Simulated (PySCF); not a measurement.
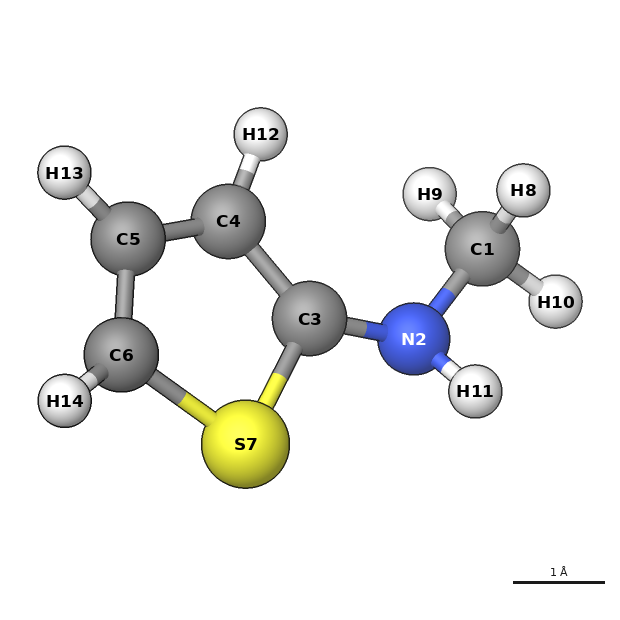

The view is orthographic, and the bar gives the scale. Geometry: a frame of a GFN2-xTB molecular-dynamics simulation, not a minimum.

Reconstruct the coordinates (Å) as seen: x to the right, y up, z towards the viewer, origin at the mean of the atomic positions.

```xyz
14
C5H7NS
C    1.93   0.37  -1.28
N    1.17  -0.63  -0.62
C    0.02  -0.40   0.04
C   -0.87   0.67   0.06
C   -1.98   0.48   0.87
C   -2.05  -0.80   1.39
S   -0.68  -1.79   0.87
H    2.38   1.01  -0.55
H    1.35   0.97  -2.01
H    2.74  -0.21  -1.83
H    1.85  -1.20  -0.15
H   -0.51   1.63  -0.25
H   -2.68   1.21   1.27
H   -2.68  -1.31   2.19
```

The PBE0/pcSseg-1 NMR shielding run behind this (14 atoms in its input) took 64 s of wall time on one thread (processor not recorded).
